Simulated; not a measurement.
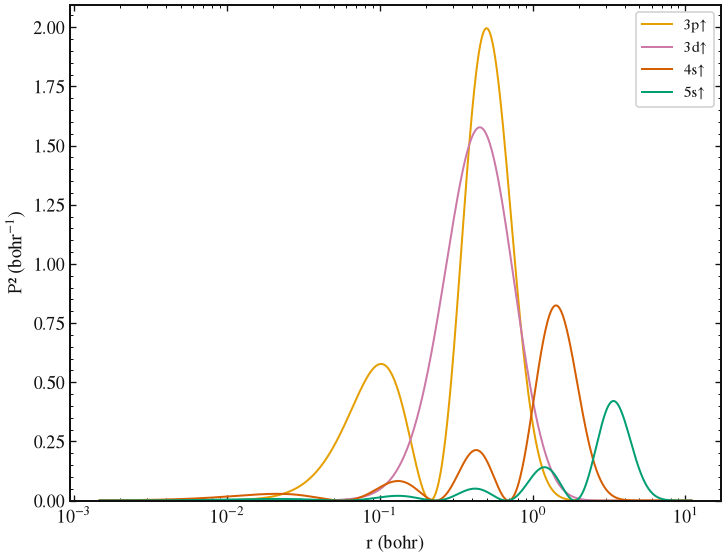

Se³⁺ (Z = 34, 31 electrons); electrons: [Ar] 3d10 4s2 5s1 (high spin). Level of theory: scalar-relativistic Kohn-Sham, BLYP, spin-polarised, spherical densities, finite nucleus. Computed with the in-house radial solver.

The plot shows the radial probability densities P² of 3p up, 5s up, 4s up and 3d up.

Read the plot.

3p up: outer maximum at 0.500 bohr, ⟨r⟩ = 0.589 bohr, 1 node, eigenvalue −195.3 eV; 3d up: outer maximum at 0.452 bohr, ⟨r⟩ = 0.625 bohr, 0 nodes, eigenvalue −95.4 eV; 4s up: outer maximum at 1.42 bohr, ⟨r⟩ = 1.61 bohr, 3 nodes, eigenvalue −53.7 eV; 5s up: outer maximum at 3.38 bohr, ⟨r⟩ = 3.53 bohr, 4 nodes, eigenvalue −21.2 eV.

Run time: the run behind this took 0.21 s on one thread (processor not recorded).
